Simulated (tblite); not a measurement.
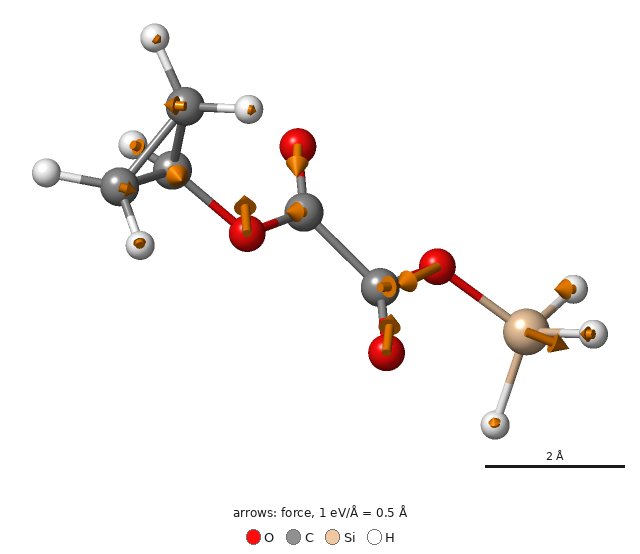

Starting geometry of C5H8O4Si with the computed forces as orange arrows. Style: ball-and-stick. Shown from a free direction.

The calculation used GFN2-xTB geometry optimisation, gas phase (tblite). 

### What follows when this structure is relaxed?

It isn't relaxed: the largest force vector, on an O atom, is 2.06 eV/Å. The final displacements have little in common with the starting forces (cosine between the two patterns 0.19). The atom that moves furthest after the best rigid fit is an O atom (0.84 Å). Largest moves by element: O 0.84 Å, H 0.47 Å, C 0.29 Å, Si 0.04 Å. Some distances before and after: C–O 1.366 → 1.307 Å, H–Si 1.493 → 1.454 Å, O–Si 1.644 → 1.673 Å, C–O 1.438 → 1.414 Å. Bond angles that change, for instance: O–Si–H 108.0° → 97.5°, H–Si–H 108.3° → 115.0°, H–Si–H 107.9° → 114.4°. Among other motions, torsion angles change about C–O by about 45°, C–C by about 25°. After 103 geometry steps the energy has fallen by 6.69 kcal/mol. Cost: 0.67 s on 1 thread of Arm Neoverse V2, with other jobs on the host.
